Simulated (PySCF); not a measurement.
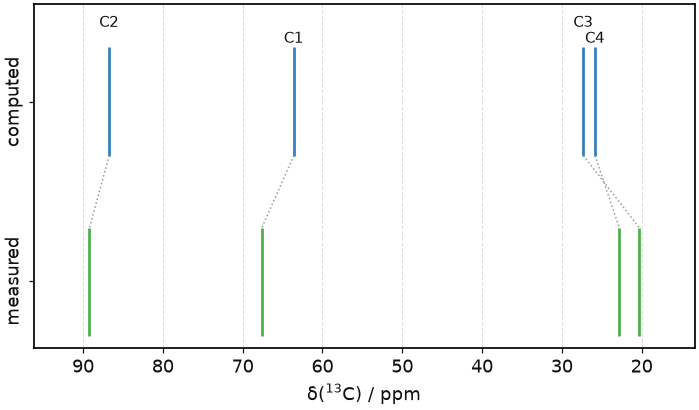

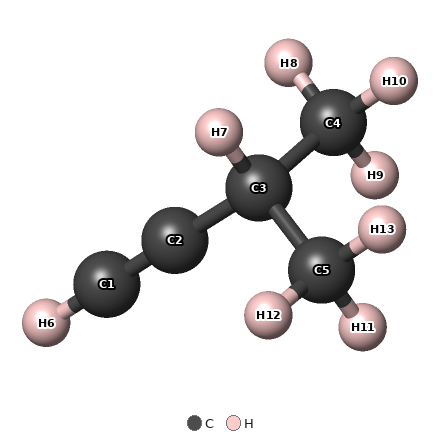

¹³C shifts of C₅H₈, SMILES C#CC(C)C against TMS: GIAO KT3/pcSseg-2 (PySCF 2.14.0) for one gas-phase conformer (PBE0-D3(BJ)/def2-TZVP, like atoms averaged; labels name one atom of each set) above, published measurements (solution) below; dotted lines join the same nuclei. Only nuclei with a measured value are shown, one named for each set of like atoms.

Q: How well does the calculation match?

A: Mean error 0.9 ppm, mean absolute error 4.1 ppm; the largest is 7.0 ppm, for C3.

Q: Give the values.

A:
```csv
nucleus,computed,measured
C2,86.7,89.2
C1,63.6,67.6
C4,25.8,22.8
C3,27.3,20.3
```

Run time: the KT3/pcSseg-2 NMR shielding run behind this (13 atoms in its input) took 31 s (wall time) on one thread of Intel Xeon 6975P-C, with a peak memory of 0.95 GiB. The host was shared, so the time is rough.
